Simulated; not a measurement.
C₇H₄O₅W (W(C2H4)(CO)5) (charge +1, doublet)

```yaml
atoms:
  - { symbol: W, position_ang: [-0.0006, -0.0003, -0.5068] }
  - { symbol: C, position_ang: [0.0066, -0.6931, 1.8028] }
  - { symbol: C, position_ang: [-0.0024, 0.6950, 1.8021] }
  - { symbol: H, position_ang: [-0.9164, -1.2584, 1.9744] }
  - { symbol: H, position_ang: [0.9372, -1.2464, 1.9724] }
  - { symbol: H, position_ang: [0.9210, 1.2605, 1.9709] }
  - { symbol: H, position_ang: [-0.9327, 1.2485, 1.9733] }
  - { symbol: C, position_ang: [-0.0031, -0.0014, -2.6057] }
  - { symbol: O, position_ang: [-0.0044, -0.0020, -3.7429] }
  - { symbol: C, position_ang: [2.1219, 0.0065, -0.5535] }
  - { symbol: O, position_ang: [3.2581, 0.0099, -0.5914] }
  - { symbol: C, position_ang: [-2.1232, -0.0070, -0.5485] }
  - { symbol: O, position_ang: [-3.2595, -0.0105, -0.5838] }
  - { symbol: C, position_ang: [-0.0091, 2.0817, -0.5719] }
  - { symbol: O, position_ang: [-0.0139, 3.2218, -0.6125] }
  - { symbol: C, position_ang: [0.0078, -2.0823, -0.5697] }
  - { symbol: O, position_ang: [0.0125, -3.2224, -0.6091] }
```

Geometry: r2SCAN-D4/def2-SVP; core potentials replace the inner electrons of W.

Computed with UKS PBE0-D4/def2-TZVP.

### What will maps of the electron density, electron localisation function and spin density show?

C–O (1.14 Å): the density is about 4.1 e/Å³ at the midpoint; the ELF peaks at about 0.85 between the atoms (a short, multiple covalent bond).
C–C (1.39 Å): ρ at the midpoint is about 2.1 e/Å³; the ELF peaks at about 0.95 between the atoms: a covalent bond.
C–W (2.08 Å): the density is about 0.73 e/Å³ at the midpoint; the ELF peaks at about 0.95 in the valence shell of C, 0.5 Å from its nucleus, and is about 0.20 at the midpoint.
C–W (2.41 Å): ρ is about 0.43 e/Å³ halfway; the ELF peaks at about 0.80 in the valence shell of C, 0.8 Å from its nucleus, and is about 0.25 at the midpoint.
The unpaired spin (1 electron) lies mostly on W1 (about 0.6) and O9 (about 0.1), in electrons by Hirshfeld's partition.

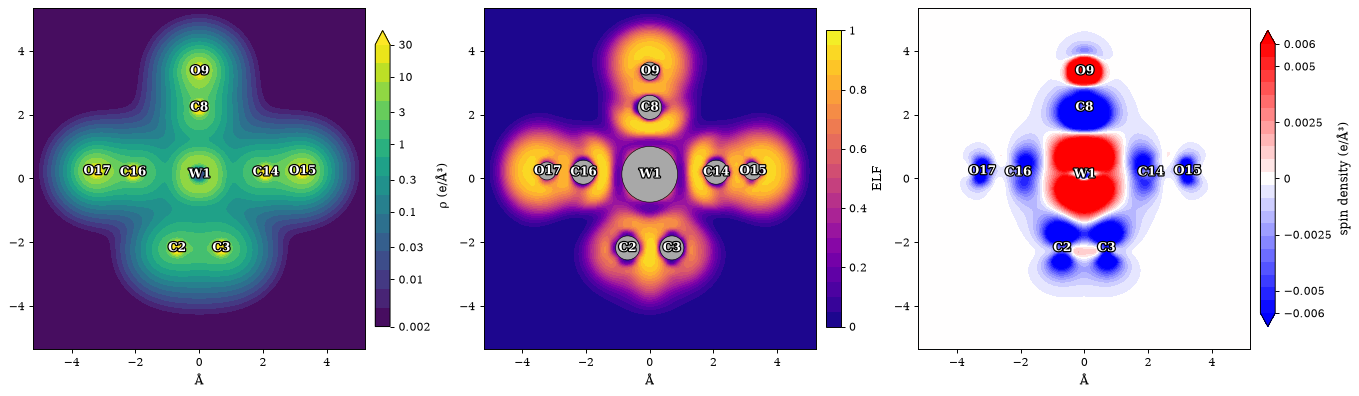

Computed electron density, electron localisation function and spin density on the plane of atoms C2, W1 and C3, in this order. Grey discs cover the atomic cores in the ELF map. 

The PBE0-D4/def2-TZVP single point behind this (17 atoms in its input) needed 6.5 s on one NVIDIA H100 GPU, with 2 threads of AMD EPYC 7R13. Command: `dft run in.yaml --threads 2 --pin off --events-out ev --progress --plain --max-ram 32768MiB --backend cuda --devices 0, --max-vram 18GiB`. The host and GPU were shared, and the program was a development build.
